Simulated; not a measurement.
**BH2Br (SMILES BBr): the vertical energy of the triplet above the singlet, rung by rung**

BH2Br has 4 atoms, charge 0, and is taken as a singlet. As SMILES, `BBr`. The coordinates come from a PBE0-D4/def2-TZVP relaxation.

Each level gives the vertical energy of the triplet above the singlet (eV). The values are calculated.

```csv
level,kind,program,value (eV),less FCI/STO-3G,CPU time (all runs)
SVWN5/STO-3G,LDA,unnamed code,4.82,-0.58,1.5 s
r2SCAN/STO-3G,meta-GGA,unnamed code,4.77,-0.63,7.1 s
BHLYP/STO-3G,global hybrid,unnamed code,5.22,-0.18,2.9 s
CAM-B3LYP/STO-3G,range-separated hybrid,unnamed code,5.09,-0.31,3.2 s
HSE06/STO-3G,range-separated hybrid,unnamed code,4.98,-0.42,3.4 s
wB97M-V/STO-3G,range-separated hybrid,unnamed code,5.36,-0.04,35 s
B2PLYP/STO-3G,double hybrid,unnamed code,5.26,-0.14,3.6 s
CCSD/STO-3G,coupled cluster or CI,unnamed code,5.38,-0.02,0.69 s
FCI/STO-3G,exact in the basis,unnamed code,5.40,0.00,13 s
```

FCI/STO-3G is exact within its basis and frozen core, so for wave-function methods in that basis the difference is their error; functionals converge differently with the basis, so for them it is only a difference. All-electron rows without a relativistic Hamiltonian named are non-relativistic. Spin-orbit coupling, which can split open shells on such heavy atoms by tenths of an eV, is left out. The values span 4.77 to 5.40 eV. A triplet this far above the singlet is often a Rydberg-like or dissociative state; sets without diffuse functions put Rydberg states too high. All rows use very small basis sets, so none should be taken for the real molecule's value. In the correlated wave-function rows the outer d shell of Br is correlated, in sets not made for it. In so small a basis fixed costs decide the times, and correlated methods can beat functionals. CPU times are rough (shared hosts).

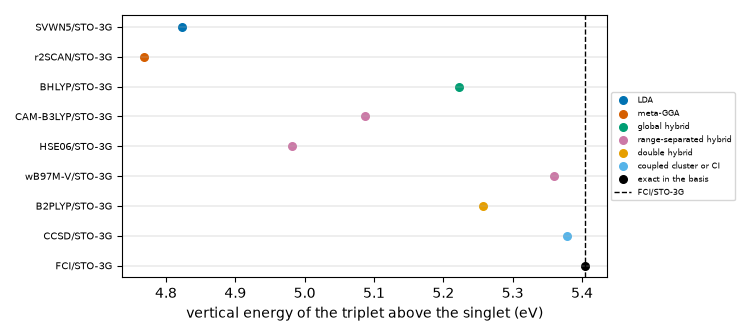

The values of the table, level by level.
